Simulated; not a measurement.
# H6OSeSi2: what the fields show

Input

```
crystal:
  periodic: [false, false, false]
  atoms:
    - {symbol: O, position_ang: [-0.802149, 1.632604, -1.294643]}
    - {symbol: Se, position_ang: [0.661222, -0.319985, 0.919203]}
    - {symbol: Si, position_ang: [0.405277, 2.700126, -1.728396]}
    - {symbol: Si, position_ang: [-1.201258, 0.543121, -0.113088]}
    - {symbol: H, position_ang: [0.728695, 3.613301, -0.595407]}
    - {symbol: H, position_ang: [-0.093976, 3.493175, -2.882540]}
    - {symbol: H, position_ang: [1.632776, 1.956278, -2.127183]}
    - {symbol: H, position_ang: [-1.951336, 1.204469, 0.987283]}
    - {symbol: H, position_ang: [-1.999705, -0.535777, -0.744877]}
    - {symbol: H, position_ang: [1.061926, -1.093501, -0.273021]}
basis:
  gaussian: {orbitals: def2-TZVPD}
hamiltonian: {xc: {name: PBE0}}
output: {forces: true, orbitals: {seedname: orbitals}}
```

Launched as:

```sh
dft run input.yaml --threads 2 --pin off --max-ram 4350MiB --events-out events.jsonl --progress --plain --runs-dir runs
```

Geometry: B3LYP-D3(BJ)/def2-SVP.

Method: isolated molecule in a Gaussian basis; Kohn-Sham density functional theory, functional PBE0.

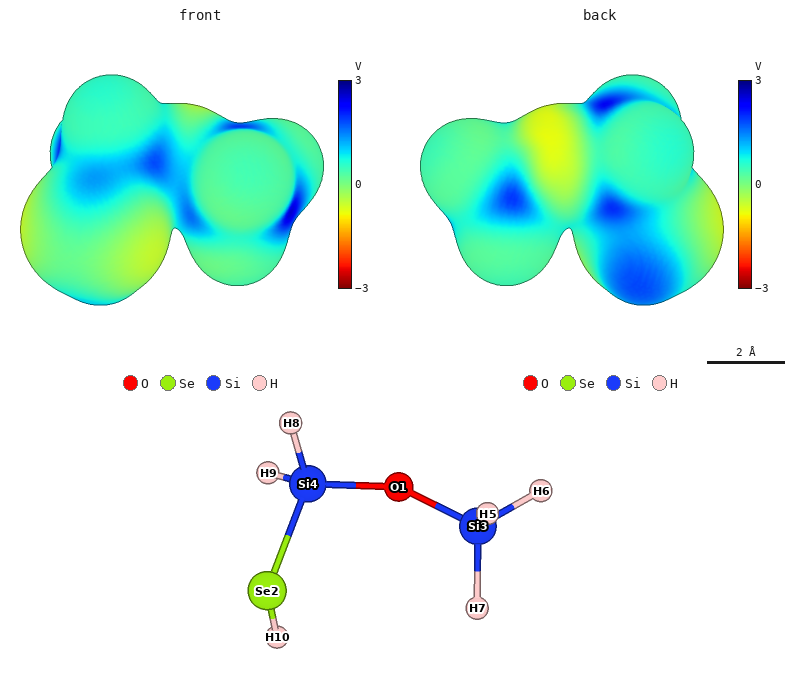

Figure 1. The molecular electrostatic potential painted on the density surface at 0.004 e/bohr³, seen from the front and from behind; the colour scale runs from red (negative) to blue (positive). The bare structure is drawn below in the same view.

### Describe the electrostatic potential map.

The most negative region (about −0.8 V) lies over O1, the most positive (about +2.2 V) over Si3 and Si4.

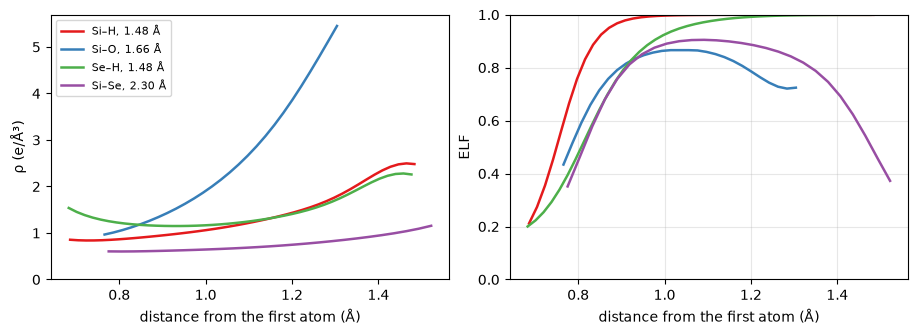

Figure 2. Total electron density and ELF along straight lines between neighbouring atoms. The curves leave out the atomic cores.

### Compare the contacts.

Si–H (1.48 Å): the density is about 0.84 e/Å³ at the midpoint; the ELF climbs to about 1 towards the hydrogen, as it does in any bond to H.
Si–O (1.66 Å): the density is about 1.1 e/Å³ at the midpoint; the ELF peaks at about 0.85 between the atoms: a shared but strongly polarised pair.
Se–H (1.48 Å): the density is about 1.3 e/Å³ at the midpoint; the ELF climbs to about 1 towards the hydrogen.
Si–Se (2.30 Å): ρ is about 0.71 e/Å³ halfway, with its minimum of 0.6 e/Å³ about 0.8 Å from Si; the ELF peaks at about 0.90 between the atoms, as expected for localised, covalent bonding.

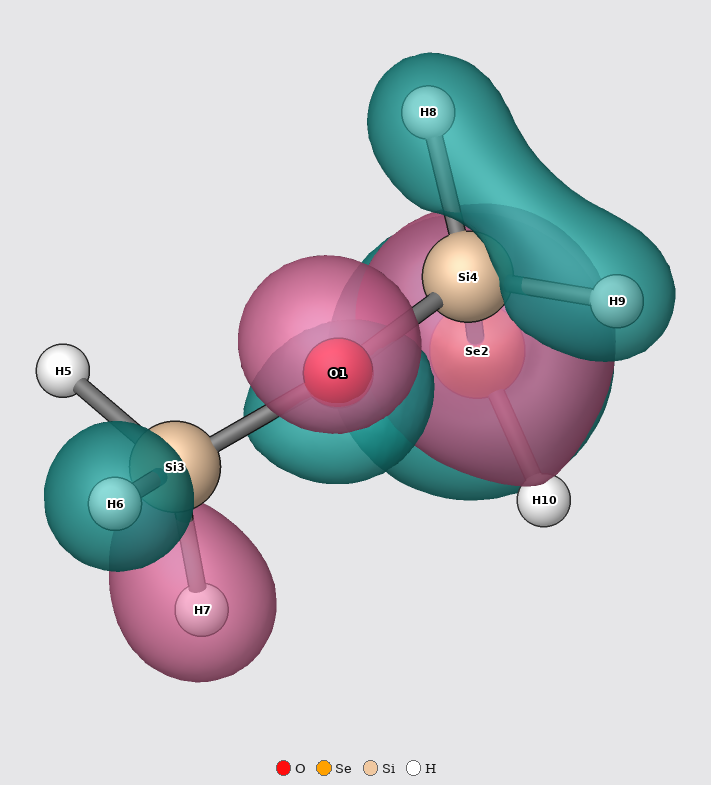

Figure 3. The HOMO−1 at ±0.1 Å⁻³ᐟ² (teal and pink are the two phases), seen at an oblique angle.

### What is the character of this orbital?

By Hirshfeld shares it lies mainly on Se2 (about 45 %), O1 (about 20 %), Si4 (about 15 %) and Si3 (about 5 %). Its energy is −8.62 eV.

The run behind this (10 atoms in its input) took 22 s of wall time on 2 threads of Intel Xeon at 2.5 GHz (Skylake/Cascade Lake). The host was shared with other jobs. The program was a development build.
